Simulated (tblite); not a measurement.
**Energy and gradient calculation of P2H3F2 (charge +1)**

The run: energy and gradient calculation of P2H3F2, charge +1, SMILES F[PH+](F)P. Method and program: GFN2-xTB, U-SCC (tblite 0.8.0).

The geometry comes from this level: GFN2-xTB.

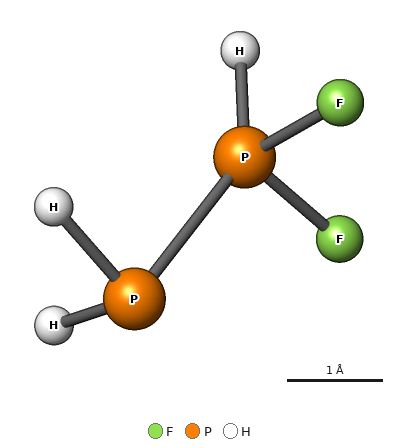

**Figure 1.** The input geometry (ball-and-stick view, seen at an oblique angle). Bond lengths as drawn: F–P 1.57 Å, H–P 1.40 to 1.41 Å and P–P 2.20 Å.

## Summary

| quantity | value |
| --- | --- |
| outcome | converged |
| total energy | −15.643959 hartree |
| basis functions | 29 |
| largest force | 0.012 eV/Å |
| HOMO | −17.49 eV |
| LUMO | −13.27 eV |
| hardware | 1 thread of Intel Xeon @ 2.70GHz, 189 GiB of memory available, shared host |
| peak memory | 0.066 GiB |

## Input (run.py)
```python
import json
import numpy as np
from tblite.interface import Calculator

symbols = ["F", "P", "F", "P", "H", "H", "H"]
numbers = np.array([9, 15, 9, 15, 1, 1, 1])
positions = np.array([  # bohr
    [-0.345952, -2.054246, 2.971727],
    [0.922923, -0.649688, 0.691394],
    [1.830804, -3.010069, -0.853759],
    [-2.296074, 0.806516, -1.506357],
    [3.234058, -0.078632, 1.863175],
    [-2.616496, 2.917832, 0.078083],
    [-0.729283, 2.068286, -3.244282],
])

tb = Calculator("GFN2-xTB", numbers, positions, charge=1, uhf=0)
tb.set("verbosity", 0)
tb.set("accuracy", 0.1)
tb.add("spin-polarization", 1.0)
wfn = tb.singlepoint()

print(f"Total energy: {wfn.get('energy') * 27.211386:.8f} eV")
eps = np.atleast_2d(wfn.get("orbital-energies")) * 27.211386
occ = np.atleast_2d(wfn.get("orbital-occupations"))
filled = occ.sum(axis=0) if eps.shape[0] == 1 else occ[0]
homo = np.nonzero(filled > 0.5)[0].max()
print("  MO   occupation   energy/eV")
for i in range(max(0, homo - 4), min(eps.shape[1], homo + 5)):
    print(f"{i + 1:4d} {filled[i]:10.4f} {eps[0, i]:12.4f}")
mu = wfn.get("dipole") * 2.541746
print(f"|mu|: {np.linalg.norm(mu):.4f} D, components " + " ".join(f"{c:.4f}" for c in mu))
q = wfn.get("charges")
g = wfn.get("gradient")
print("atom     charge      dE/dx        dE/dy        dE/dz   (Eh/bohr)")
for i, s in enumerate(symbols):
    print(f"{s:<2}{i + 1:<3} {q[i]:9.4f} {g[i, 0]:12.7f} {g[i, 1]:12.7f} {g[i, 2]:12.7f}")
print(f"gradient norm {np.linalg.norm(g):.6f} Eh/bohr")
out = {k: np.asarray(wfn.get(k)).tolist() for k in ("energy", "gradient", "charges", "dipole", "orbital-energies", "orbital-occupations")}
out.update(symbols=symbols, positions=(positions * 0.529177210903).tolist())
json.dump(out, open("results.json", "w"))
```

Launch command:
```bash
python run.py
```

## Log
```
Total energy: -425.69381612 eV
  MO   occupation   energy/eV
   9     1.0000     -19.9677
  10     1.0000     -19.8480
  11     1.0000     -18.5450
  12     1.0000     -18.4795
  13     1.0000     -17.4873
  14     0.0000     -13.2712
  15     0.0000     -11.5526
  16     0.0000     -10.6674
  17     0.0000      -9.5868
|mu|: 3.5468 D, components 0.0795 3.4503 -0.8179
atom     charge      dE/dx        dE/dy        dE/dz   (Eh/bohr)
F 1     -0.1446   -0.0000436   -0.0001052    0.0000506
P 2      0.5267   -0.0000314    0.0002211   -0.0000434
F 3     -0.1448    0.0000124   -0.0001056   -0.0000210
P 4      0.3776    0.0000662    0.0001317   -0.0001158
H 5      0.1900    0.0000899    0.0000029    0.0000303
H 6      0.0975   -0.0000092   -0.0000309    0.0000090
H 7      0.0976   -0.0000842   -0.0001140    0.0000904
gradient norm 0.000391 Eh/bohr
```

Run time: the tblite run behind this (7 atoms in its input) took 0.18 s of wall time on one thread of Intel Xeon at 2.7 GHz. The machine was shared, so the time is rough.
